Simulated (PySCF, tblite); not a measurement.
**C₅H₁₃AsGe: geometry, infrared bands and NMR shifts**

What infrared bands and NMR shifts should C₅H₁₃AsGe (`C=CCCC[AsH][GeH3]`) show?

Computed with tblite 0.8.0 and PySCF 2.14.0, with density-fitted response routines of our own, on a single molecule in the gas phase. Atoms count from 0, in the outputs and in this text.

## (1) Starting geometry

20 atoms, charge 0, multiplicity 1; geometry from: force field or distance geometry start.

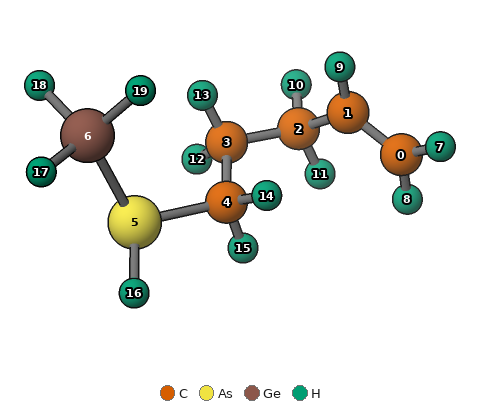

As it starts; carbon orange, arsenic yellow, germanium brown, hydrogen teal, atoms numbered.

## (2) Optimising the geometry with GFN2-xTB

Job settings and geometry (Å):

```
{"job": {"kind": "relax", "xc": "GFN2-xTB", "basis": "xTB"}, "charge": 0, "multiplicity": 1}
C     -3.003800     0.824100     0.288800
C     -2.104200    -0.000300     0.800700
C     -1.661200    -1.137400    -0.044000
C     -0.188700    -1.096800    -0.341800
C      0.181100     0.193900    -1.045800
As     2.076100     0.303300    -1.457400
Ge     3.497600     0.502300     0.434200
H     -3.386000     1.689400     0.841600
H     -3.390500     0.636900    -0.727900
H     -1.693000     0.131800     1.813300
H     -1.896900    -2.118600     0.459900
H     -2.278100    -1.114800    -0.976900
H     -0.013300    -1.917200    -1.056700
H      0.433800    -1.242800     0.574900
H     -0.216900     1.092300    -0.504900
H     -0.368800     0.141200    -2.025200
H      2.362600     1.486400    -2.435700
H      4.727600     1.369900     0.025600
H      4.057200    -0.873300     0.880900
H      2.860200     1.140200     1.674100
```

Command:

```bash
$ OMP_NUM_THREADS=1 python probes_run.py task.json out
```

This one command runs all jobs of the session in turn.

Output:

```text
step      E/eV     max force
  0    -586.51421    2.760
  1    -586.75778    2.125
  2    -586.97014    1.140
  3    -587.10004    1.241
  4    -587.19397    0.774
  5    -587.24764    0.756
  6    -587.30022    0.832
  7    -587.34756    0.626
  8    -587.37227    0.414
  9    -587.39464    0.364
 10    -587.41176    0.320
 11    -587.42644    0.301
 12    -587.43842    0.282
 13    -587.45065    0.262
 14    -587.46069    0.270
 15    -587.46863    0.219
 16    -587.47458    0.146
 17    -587.47924    0.170
 18    -587.48376    0.151
 19    -587.48827    0.156
 20    -587.49254    0.151
 21    -587.49684    0.173
 22    -587.50102    0.185
 23    -587.50447    0.134
 24    -587.50705    0.137
 25    -587.50907    0.100
 26    -587.51103    0.114
 27    -587.51329    0.108
 28    -587.51588    0.134
 29    -587.51849    0.136
 30    -587.52062    0.100
 31    -587.52209    0.088
 32    -587.52308    0.077
 33    -587.52392    0.080
 34    -587.52483    0.075
 35    -587.52586    0.079
 36    -587.52692    0.073
 37    -587.52792    0.074
 38    -587.52890    0.075
 39    -587.52985    0.074
 40    -587.53074    0.085
 41    -587.53152    0.081
 42    -587.53222    0.067
 43    -587.53292    0.069
 44    -587.53363    0.065
 45    -587.53425    0.060
 46    -587.53474    0.050
 47    -587.53516    0.049
 48    -587.53559    0.050
 49    -587.53607    0.066
 50    -587.53653    0.054
 51    -587.53694    0.052
 52    -587.53736    0.048
 53    -587.53784    0.086
 54    -587.53842    0.098
 55    -587.53901    0.071
 56    -587.53952    0.051
 57    -587.53992    0.037
 58    -587.54030    0.051
 59    -587.54069    0.045
 60    -587.54108    0.051
 61    -587.54151    0.046
 62    -587.54200    0.061
 63    -587.54261    0.065
 64    -587.54329    0.063
 65    -587.54394    0.068
 66    -587.54459    0.074
 67    -587.54534    0.093
 68    -587.54623    0.094
 69    -587.54716    0.067
 70    -587.54791    0.055
 71    -587.54846    0.061
 72    -587.54890    0.053
 73    -587.54928    0.040
 74    -587.54959    0.040
 75    -587.54990    0.040
 76    -587.55025    0.044
 77    -587.55066    0.045
 78    -587.55114    0.045
 79    -587.55165    0.054
 80    -587.55223    0.059
 81    -587.55292    0.063
 82    -587.55364    0.065
 83    -587.55429    0.065
 84    -587.55484    0.053
 85    -587.55533    0.050
 86    -587.55575    0.043
 87    -587.55604    0.038
 88    -587.55626    0.045
 89    -587.55648    0.041
 90    -587.55673    0.037
 91    -587.55699    0.047
 92    -587.55723    0.050
 93    -587.55747    0.037
 94    -587.55769    0.033
 95    -587.55785    0.025
 96    -587.55794    0.025
 97    -587.55799    0.016
 98    -587.55804    0.017
 99    -587.55809    0.019
100    -587.55813    0.017
101    -587.55818    0.017
102    -587.55822    0.012
103    -587.55825    0.012
104    -587.55829    0.014
105    -587.55832    0.017
106    -587.55837    0.018
107    -587.55844    0.024
108    -587.55853    0.026
109    -587.55862    0.021
110    -587.55872    0.021
111    -587.55883    0.026
112    -587.55900    0.032
113    -587.55926    0.045
114    -587.55964    0.051
115    -587.56012    0.057
116    -587.56056    0.056
117    -587.56083    0.043
118    -587.56103    0.035
119    -587.56118    0.025
120    -587.56133    0.028
121    -587.56147    0.032
122    -587.56160    0.026
123    -587.56169    0.022
124    -587.56176    0.022
125    -587.56183    0.021
126    -587.56188    0.019
127    -587.56193    0.014
128    -587.56198    0.015
129    -587.56203    0.016
130    -587.56210    0.019
131    -587.56218    0.020
132    -587.56229    0.019
133    -587.56238    0.019
134    -587.56245    0.019
135    -587.56250    0.017
136    -587.56253    0.013
137    -587.56256    0.015
138    -587.56259    0.015
139    -587.56262    0.014
140    -587.56265    0.008
```

Along the way: (not every step is listed)

```
step  energy from step 0 (eV)  largest force (eV/Å)
   0                   0.0000                2.7604
   1                  -0.2436                2.1250
   2                  -0.4559                1.1397
   3                  -0.5858                1.2411
   4                  -0.6798                0.7742
   5                  -0.7334                0.7563
   6                  -0.7860                0.8323
   7                  -0.8333                0.6261
   8                  -0.8581                0.4142
  20                  -0.9783                0.1513
  32                  -1.0089                0.0773
  44                  -1.0194                0.0651
  56                  -1.0253                0.0512
  68                  -1.0320                0.0941
  80                  -1.0380                0.0588
  92                  -1.0430                0.0495
 104                  -1.0441                0.0136
 116                  -1.0463                0.0557
 128                  -1.0478                0.0147
 135                  -1.0483                0.0171
 136                  -1.0483                0.0135
 137                  -1.0483                0.0150
 138                  -1.0484                0.0153
 139                  -1.0484                0.0141
 140                  -1.0484                0.0081
```

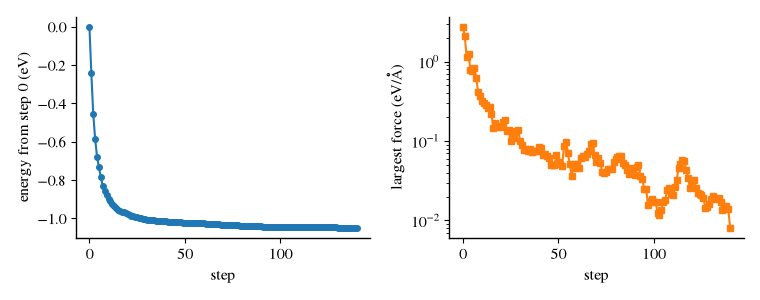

Energy and force, step by step.

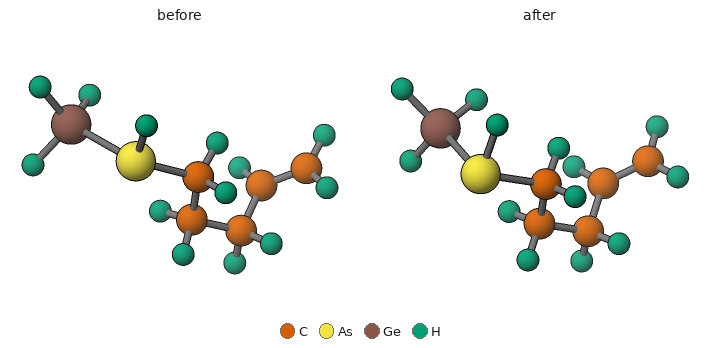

Before and after, at one scale.

Distances of close pairs at the start and the end, largest changes first:

```
   bond  before (Å)  after (Å)  change (Å)
Ge6–H17       1.560      1.506      -0.054
As5–H16       1.562      1.509      -0.053
 C4–As5       1.942      1.995      +0.052
Ge6–H18       1.551      1.511      -0.040
 C2–H10       1.128      1.095      -0.033
 C4–H15       1.124      1.094      -0.030
 C4–H14       1.122      1.093      -0.029
  C2–C3       1.503      1.531      +0.028
```

The next job starts from the end point, and lists it.

## (3) Vibrational analysis with GFN2-xTB

Job settings and geometry (Å):

```
{"job": {"kind": "ir", "xc": "GFN2-xTB", "basis": "xTB"}, "charge": 0, "multiplicity": 1}
C     -2.787969     0.915678     0.569079
C     -1.843276     0.021529     0.789640
C     -1.550778    -1.146826    -0.097361
C     -0.079328    -1.166313    -0.519018
C      0.300927     0.064544    -1.331368
As     2.239356     0.016962    -1.799193
Ge     2.988052     0.538482     0.406827
H     -2.961280     1.742825     1.236468
H     -3.436270     0.854090    -0.290235
H     -1.203590     0.106069     1.660248
H     -1.772548    -2.070107     0.447885
H     -2.189940    -1.113707    -0.982428
H      0.120044    -2.069695    -1.105945
H      0.544805    -1.211183     0.382082
H      0.069037     0.969065    -0.763485
H     -0.289065     0.093329    -2.252550
H      2.297104     1.474801    -2.184951
H      4.275693     1.313846     0.501721
H      3.262830    -0.666204     1.275773
H      2.011047     1.343494     1.234383
```

Output:

```text
mode    cm-1     km/mol
  1      25.0      0.15
  2      52.6      0.03
  3      62.0      0.14
  4      96.1      0.02
  5     118.0      0.33
  6     159.0      0.15
  7     194.4      0.98
  8     245.8      2.26
  9     253.6      1.89
 10     353.7      8.78
 11     363.4     34.59
 12     399.8     36.58
 13     439.9      1.62
 14     610.0     10.95
 15     642.8      5.69
 16     669.5     56.11
 17     714.6     80.13
 18     752.4     24.06
 19     802.8    780.31
 20     875.1     98.14
 21     878.2     33.18
 22     889.2     83.78
 23     892.4     69.29
 24     914.2      2.14
 25     943.1      0.92
 26    1021.4     11.96
 27    1038.4     11.70
 28    1044.6      7.06
 29    1109.7      2.91
 30    1165.5      3.60
 31    1185.3      1.81
 32    1220.9      3.08
 33    1259.4      0.13
 34    1287.0      2.69
 35    1325.4      0.47
 36    1339.5      0.60
 37    1419.2      1.82
 38    1463.3      1.09
 39    1470.3      1.08
 40    1476.6      0.69
 41    1721.8     11.23
 42    1850.1    253.58
 43    1857.3    568.26
 44    1945.1    622.50
 45    1972.5    612.78
 46    2904.8     32.06
 47    2924.1     58.49
 48    2930.9     51.19
 49    2939.7     22.20
 50    2942.3     55.17
 51    2980.2     39.13
 52    3041.5     44.44
 53    3095.8     26.01
 54    3122.4     49.19
```

Which atoms move in the most intense modes:

```
cm⁻¹  km/mol                         atoms
 715    80.1                      H16 69 %
 803   780.3  H19 36 %, H17 32 %, H18 28 %
 875    98.1  H19 33 %, H17 18 %, H18 17 %
 889    83.8  H18 33 %, H17 20 %, H19 10 %
1850   253.6  H19 52 %, H18 28 %, H17 19 %
1857   568.3                      H16 97 %
1945   622.5            H18 53 %, H19 42 %
1972   612.8            H17 76 %, H18 17 %
```

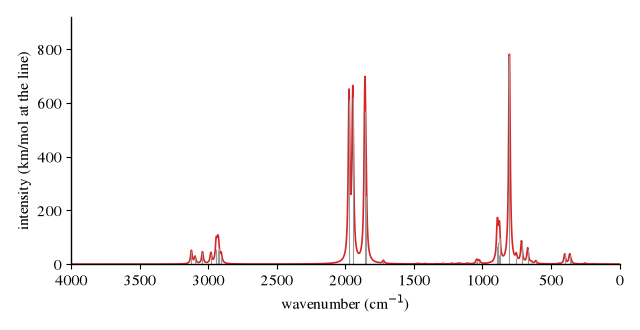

The infrared spectrum from these modes, unscaled. Lines are broadened to a width of 14 cm⁻¹ (Lorentzian).

## (4) Shielding tensors: PBE0/pcSseg-1

Settings changed since step 3:

```diff
@@ -1,2 +1,2 @@
-{"job": {"kind": "ir", "xc": "GFN2-xTB", "basis": "xTB"}, "charge": 0, "multiplicity": 1}
+{"job": {"kind": "nmr", "xc": "PBE0", "basis": "pcSseg-1"}, "charge": 0, "multiplicity": 1}
 C     -2.787969     0.915678     0.569079
```

With the program's defaults for keys left out, this is: GIAO PBE0/pcSseg-1 NMR shielding, non-relativistic, gas phase.

Output:

```text
coarse grid: 72784 points
cycle   1  E = -4509.8608265960  dE = -9.888e-01  |g| = 1.113e+00  |ddm| = 4.098e+00
cycle   2  E = -4509.8400116020  dE =  2.081e-02  |g| = 1.006e+00  |ddm| = 1.021e+00
cycle   3  E = -4509.9411212493  dE = -1.011e-01  |g| = 1.543e-01  |ddm| = 7.214e-01
cycle   4  E = -4509.9450259175  dE = -3.905e-03  |g| = 5.586e-02  |ddm| = 1.881e-01
cycle   5  E = -4509.9458352705  dE = -8.094e-04  |g| = 1.122e-02  |ddm| = 5.598e-02
cycle   6  E = -4509.9458607966  dE = -2.553e-05  |g| = 3.103e-03  |ddm| = 1.110e-02
cycle   7  E = -4509.9458627501  dE = -1.954e-06  |g| = 1.252e-03  |ddm| = 3.467e-03
final grid: 151992 points
cycle   8  E = -4509.9458485998  dE =  4.161e-07  |g| = 1.942e-03  |ddm| = 3.773e-03
cycle   9  E = -4509.9458468583  dE =  1.741e-06  |g| = 3.254e-03  |ddm| = 4.041e-03
cycle  10  E = -4509.9458495440  dE = -2.686e-06  |g| = 1.893e-04  |ddm| = 2.522e-03
cycle  11  E = -4509.9458495526  dE = -8.604e-09  |g| = 2.898e-05  |ddm| = 1.905e-04
cycle  12  E = -4509.9458495528  dE = -1.755e-10  |g| = 6.746e-06  |ddm| = 3.345e-05
converged SCF energy = -4509.9458495528

GIAO shielding tensors (ppm)
atom      isotropic    diamagn.    paramagn.     s11        s22        s33       span
  0 C       63.260     253.053    -189.793    -52.001     83.928    157.852    209.853
  1 C       38.729     257.165    -218.437    -80.999     43.957    153.227    234.226
  2 C      145.567     247.216    -101.650    133.608    146.974    156.117     22.509
  3 C      155.205     250.394     -95.189    146.098    150.092    169.425     23.327
  4 C      162.515     249.937     -87.421    146.111    167.288    174.148     28.037
  5 As    1773.676    2874.793   -1101.118   1590.003   1691.751   2039.274    449.271
  6 Ge    1590.743    2755.987   -1165.244   1459.448   1582.719   1730.063    270.615
  7 H       26.326      29.756      -3.430     22.809     25.332     30.836      8.027
  8 H       26.277      30.653      -4.376     22.446     25.676     30.709      8.263
  9 H       25.797      33.205      -7.409     22.917     25.000     29.474      6.557
 10 H       29.013      29.576      -0.563     24.333     27.258     35.447     11.114
 11 H       29.804      31.958      -2.155     26.110     28.733     34.567      8.457
 12 H       29.951      31.747      -1.796     24.368     30.493     34.992     10.624
 13 H       30.423      33.737      -3.314     24.024     32.910     34.334     10.310
 14 H       29.441      33.233      -3.792     22.981     28.940     36.402     13.421
 15 H       30.451      32.000      -1.549     23.852     29.791     37.710     13.858
 16 H       28.667      29.437      -0.770     21.506     23.832     40.663     19.157
 17 H       27.937      28.557      -0.620     21.008     21.817     40.985     19.976
 18 H       28.016      29.264      -1.248     21.396     22.863     39.789     18.393
 19 H       28.096      29.925      -1.829     20.844     23.982     39.463     18.619
```

It took 100 s on 1 thread of Arm Neoverse N1, shared host; peak memory 1 GiB.

The references, computed at this level on geometries of the same kind, shield at (ppm): 1H TMS 31.72, 13C TMS 186.9, 73Ge GeMe4 1331, 75As AsH3 1989. Their shielding less the atom's gives the shift. The references are single molecules in the gas phase. Shifts against hydride references such as AlH4− lie on their own scale. Atoms listed in one row are averaged.

```
        atoms                             environment  σ (ppm)  δ (ppm)
           C1                               alkene CH     38.7    148.2
           C0                    terminal =CH2 carbon     63.3    123.7
           C2                         allylic sp3 CH2    145.6     41.4
           C3                                 sp3 CH2    155.2     31.7
           C4                    sp3 CH2 bonded to As    162.5     24.4
           H9                hydrogen on an alkene CH    25.80     5.92
           H8      hydrogen on a terminal =CH2 carbon    26.28     5.44
           H7      hydrogen on a terminal =CH2 carbon    26.33     5.39
H17, H18, H19    hydrogen on a germanium bonded to As    28.02     3.70
          H16  hydrogen on an arsenic bonded to C, Ge    28.67     3.05
     H10, H11          hydrogen on an allylic sp3 CH2    29.41     2.31
     H14, H15     hydrogen on an sp3 CH2 bonded to As    29.95     1.77
     H12, H13                  hydrogen on an sp3 CH2    30.19     1.53
          As5              arsenic bonded to C, Ge, H     1774      215
          Ge6             germanium bonded to As, 3 H     1591     -260
```

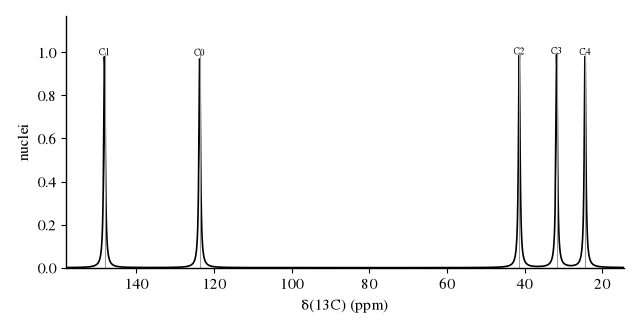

13C lines at the computed shifts, without couplings. Lines are broadened to a width of 0.50 ppm (Lorentzian).

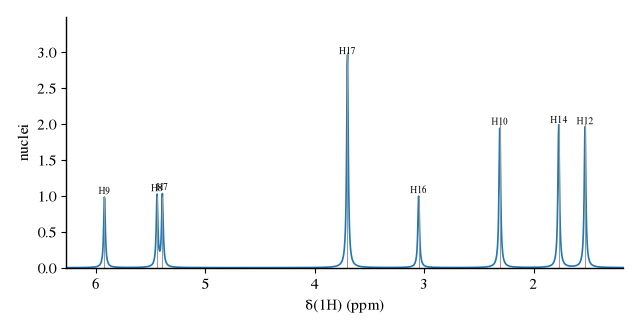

1H lines at the computed shifts, without couplings. Lines are broadened to a width of 0.02 ppm (Lorentzian).

Charges from the same density, by scheme (e):

```
atoms  Mulliken    IAO  Hirshfeld  ESP fit
   C0     -0.13  -0.32      -0.11    -0.54
   C1     -0.26  -0.13      -0.03     0.02
   C2     -0.15  -0.26      -0.07    -0.28
   C3     -0.27  -0.24      -0.07     0.02
   C4     -0.36  -0.42      -0.12    -0.03
  As5     -0.13   0.13       0.09    -0.24
  Ge6      0.09   0.25       0.21     0.27
```

Hirshfeld charges:

C0 -0.11; C1 -0.03; C2 -0.07; C3 -0.07; C4 -0.12; As5 0.09; Ge6 0.21; H7 0.05; H8 0.04; H9 0.04; H10 0.05; H11 0.04; H12 0.04; H13 0.03; H14 0.03; H15 0.04; H16 -0.03; H17 -0.07; H18 -0.08; H19 -0.07

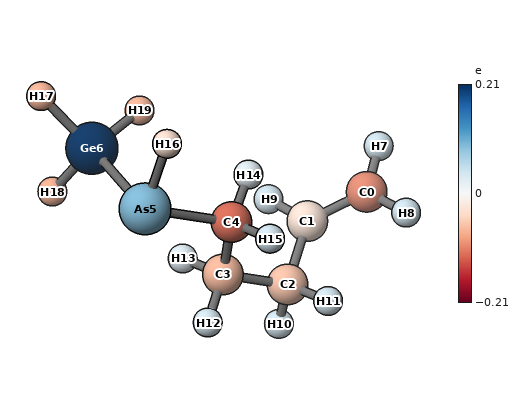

Hirshfeld charges, as colours on the atoms.

Mayer bond orders: C0–C1 1.98, C1–C2 1.02, C2–C3 1.04, C3–C4 0.99, C4–As5 1.00, As5–Ge6 0.95.

## (5) What came out

| quantity | value |
| --- | --- |
| strongest single infrared mode (GFN2-xTB) | 803 cm⁻¹, 780 km/mol |
| zero-point energy (GFN2-xTB) | 96.4 kcal/mol |
| 13C shifts against TMS (PBE0/pcSseg-1) | 148.2, 123.7, 41.4, 31.7, 24.4 ppm |
| 1H shifts against TMS (PBE0/pcSseg-1, means over atoms taken as alike) | 5.92, 5.44, 5.39, 3.70, 3.05, 2.31, 1.77, 1.53 ppm |
| 75As shifts against AsH3 (PBE0/pcSseg-1) | 215 ppm |
| 73Ge shifts against GeMe4 (PBE0/pcSseg-1) | -260 ppm |

**Reading.** The optimisation took 140 steps and gained 1.048 eV; among the close pairs (by a distance rule), Ge6–H17 changed most, from 1.560 to 1.506 Å. All 54 modes are real, so the xTB geometry is a minimum. The strongest single mode, at 803 cm⁻¹, is spread over several atoms, H19, H17, H18 among them. GFN2-xTB is a fitted tight-binding method: band positions and strengths are rough. Its intensities can rank the bands wrongly. C1 (alkene CH) lies farthest downfield among carbon, at 148.2 ppm; as expected for a trigonal carbon in a double bond. The most deshielded hydrogen is H9 (hydrogen on an alkene CH), at 5.92 ppm: attached to an sp2 carbon and in the plane of the double bond. At PBE0/pcSseg-1: The widest tensor belongs to As5: span 449 ppm, with a paramagnetic part of -1101 ppm. Spin-orbit coupling is left out, which matters for shieldings and couplings at and beside the heavy atoms.
